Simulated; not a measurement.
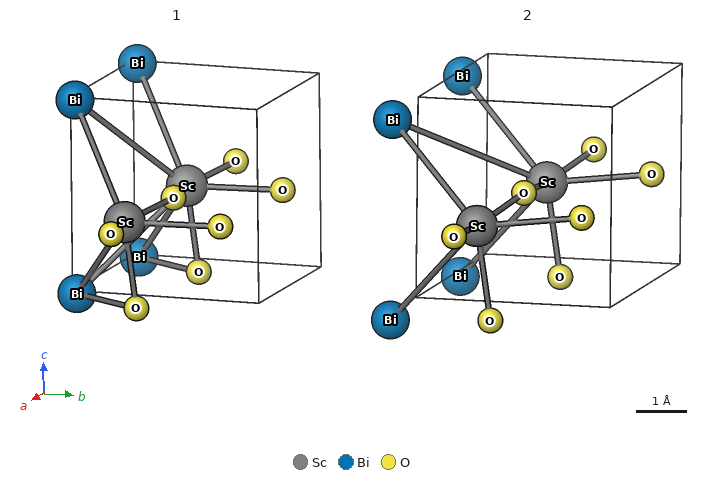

Two geometries of crystalline ScBiO3 (built on the cubic perovskite type) (coarse preliminary run), drawn at one scale. One is the start of a relaxation, the other its converged end. The picture is a ball-and-stick view of the cell of the calculation, repeated 2 × 1 × 1 with one cell outlined, seen slightly off an axis.

The calculation used DFT PBEsol, scalar-relativistic, plane waves, PAW. Set-up: plane-wave cutoff 420 eV; k-point mesh 4 × 4 × 4; occupations gaussian; smearing width 0.1 eV; no spin polarisation; cell and atoms relaxed; force threshold 0.015 eV/Å; at most 120 steps.

Which one is relaxed?

Answer. Structure 2 is the relaxed one. The largest move relative to the cell is that of the Bi atom, 0.72 Å along [1 −3 −2]. By element the largest moves are Bi 0.72 Å, O 0.38 Å, Sc 0.16 Å. The drawn cell changes as follows: a 3.956 → 4.160 Å (+5.2 %), b 4.025 → 4.163 Å (+3.4 %), c 4.042 → 4.163 Å (+3.0 %), α 89.8° → 88.5°, β 88.3° → 91.5°, γ 88.9° → 91.5°; the volume changes by +12.0 %. Near-neighbour distances that change, for instance: Bi–Sc 3.254 → 4.346 Å, Bi–O 2.778 → 2.161 Å, Bi–O 2.717 → 2.161 Å, Bi–Sc 3.600 → 3.046 Å. New bonds form, among them: Bi–O (2.72 → 2.16 Å), Bi–O (2.78 → 2.16 Å). Among the angles between lasting bonds that change: Sc–O–Bi 87.5° → 109.1°, Sc–O–Bi 101.2° → 88.7°, Sc–O–Sc 158.8° → 162.1°. The space group (tolerance 0.01 Å) goes from P1 (No. 1) to R3m (No. 160). Over 9 accepted moves (11 points after the start) the energy falls by 375 meV per atom. The largest force component goes from 3.4 to 0.0016 eV/Å. The pressure goes from 4.00 to 0.03 GPa. The SCF was repeated twice at an unchanged geometry on a basis and grid sized afresh for the cell, which shifted the energy by 9.8 meV per atom at most.

Run time: the PBEsol cell relaxation behind this (5 atoms in its input) took 85 s of wall time on one thread of Arm Neoverse V2, with a peak memory of 0.39 GiB. Command: `dft run input.yaml --threads 1 --pin off --max-ram 2560MiB --backend cpu --events-out ev --progress --plain --runs-dir out`. The host was shared, so the time is rough. The program was a development build.
